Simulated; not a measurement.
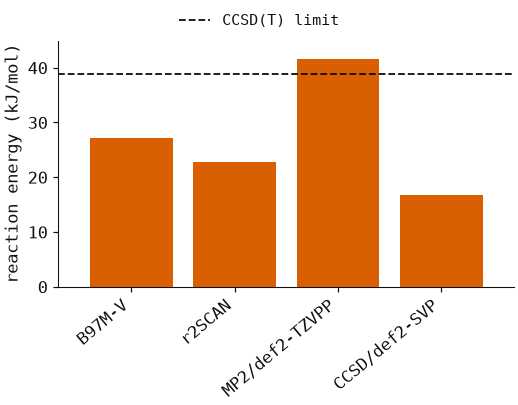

Electronic reaction energy of CH₅BClNO (NCB(O)Cl) + HF (F) → CH₄FN (NCF) + BH₂OCl (OBCl) (SMILES in brackets) at several levels (functionals in def2-TZVPP unless a basis is named), isolated molecules at PBE0-D4 triple-zeta geometries, minima by their frequencies, no zero-point or thermal terms. The line is frozen-core CCSD(T) at the basis limit (MP2 extrapolated from triple and quadruple zeta, plus CCSD(T) less MP2 in a smaller set). No dispersion term is added to r2SCAN. The distance of MP2/def2-TZVPP and CCSD/def2-SVP to the limit includes basis error. The limit lies 5.1 kJ/mol from CCSD(T)/def2-TZVPP, so the line itself is uncertain by a part of that.

What do zero-point energy and temperature add?

Answer. Zero-point change 5.4 kJ/mol; at 298.15 K and 1 bar the CCSD(T) limit plus thermal terms gives an enthalpy of reaction of 40.3 and a free energy of 34.6 kJ/mol (harmonic PBE0-D4 modes, ideal gas).

Give the values.

Answer.
| level | kJ/mol | less CCSD(T) limit |
| --- | --- | --- |
| B97M-V | 27.1 | −11.7 |
| r2SCAN | 22.8 | −16.1 |
| MP2/def2-TZVPP | 41.6 | 2.7 |
| CCSD/def2-SVP | 16.8 | −22.1 |
| CCSD(T) limit | 38.8 | 0.0 |

Note: one conformer of each flexible molecule.
